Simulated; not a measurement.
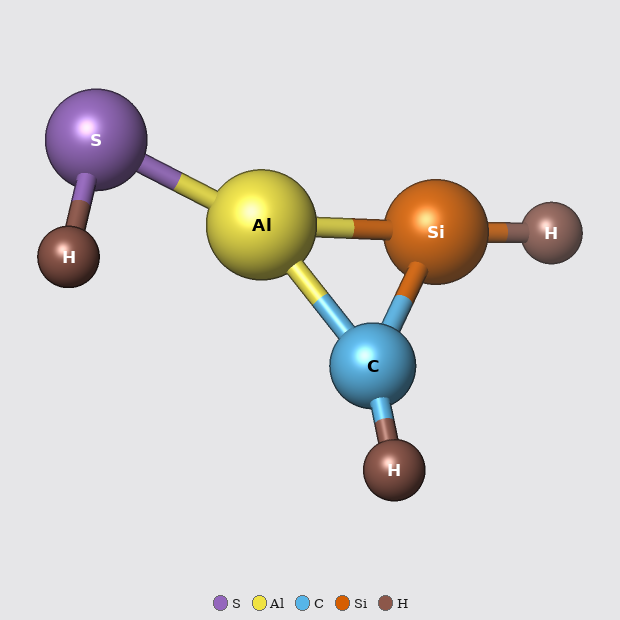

Starting geometry of the run.

Input file:

```yaml
crystal:
  periodic: [false, false, false]
  atoms:
    - {symbol: S, position_ang: [-1.553561, -0.277065, -1.865431]}
    - {symbol: Al, position_ang: [-0.268780, -0.117756, -0.614856]}
    - {symbol: C, position_ang: [0.177463, 0.232736, 1.048670]}
    - {symbol: Si, position_ang: [1.501211, -0.191275, -0.104128]}
    - {symbol: H, position_ang: [-2.426319, 0.079519, -0.787847]}
    - {symbol: H, position_ang: [-0.122292, 0.524933, 2.125695]}
    - {symbol: H, position_ang: [2.692278, -0.251094, 0.197897]}
basis:
  gaussian: {orbitals: def2-SVP}
hamiltonian: {xc: pbe, dispersion: d4}
relax: {f_tol: 0.03, max_steps: 250}
```

It was started with:

```sh
dft run in.yaml --threads 2 --pin off --events-out ev --progress --plain --max-ram 4352MiB
```

Output (its end):

```
mean field -26372.16731006 eV, -969.1592729478 hartree, gradient 1.8e-5 eV, S^2 0.000000; 1 other end points of the search recorded, 0 dependent functions left out
the calculation of the forces begins
reference -26372.16734526 eV, -969.1592742413 hartree; 26, 26 occupied and 57, 57 virtual orbitals, 926 factors
Total energy: -26372.34800915 eV, -969.1659135167 hartree
Atom 0 at    -2.074781    -0.266411    -2.064257 Å, force     0.001553     0.000168     0.001564 eV/Å
Atom 1 at    -0.401153    -0.111798    -0.648250 Å, force    -0.005339     0.000793     0.002913 eV/Å
Atom 2 at     0.342015     0.219792     1.072840 Å, force    -0.000282    -0.000818    -0.008771 eV/Å
Atom 3 at     1.765350    -0.178391     0.074671 Å, force    -0.000514     0.000586     0.000072 eV/Å
Atom 4 at    -2.975770     0.066802    -1.093722 Å, force     0.001627    -0.000207    -0.000025 eV/Å
Atom 5 at     0.129920     0.496304     2.120636 Å, force     0.000475    -0.000315     0.001935 eV/Å
Atom 6 at     3.214419    -0.226300     0.538082 Å, force     0.002480    -0.000207     0.002313 eV/Å
Dipole moment:    -0.108499     0.041228     0.120777 e Å
```

Time and hardware: the run behind this (7 atoms in its input) took 17 s (wall time) on 2 threads of Arm Neoverse V2. The host was shared with other jobs. The program was a development build.
